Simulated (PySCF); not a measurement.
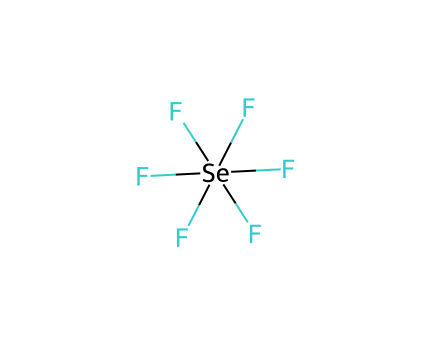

The geometry was computed by an optimisation with PBE0-D3(BJ)/def2-SVP. No frequency run is at hand to confirm it as a minimum. Properties computed with CAM-B3LYP/def2-SVPD, gas phase (PySCF 2.14.0). Excitations: vertical, linear response.

Give the HOMO energy (Kohn–Sham orbital) at this level.

Answer. −14.52 eV.

What is the brightest of the 10 lowest singlets?

Answer. 8.21 eV.

Estimate the lowest vertical singlet excitation.

Answer. 7.00 eV.

Give the LUMO energy (Kohn–Sham orbital) at this level.

Answer. −3.13 eV.

Time and hardware: the TDDFT CAM-B3LYP/def2-SVPD run behind this (7 atoms in its input) took 1.7 min (wall time) on one thread (processor not recorded).
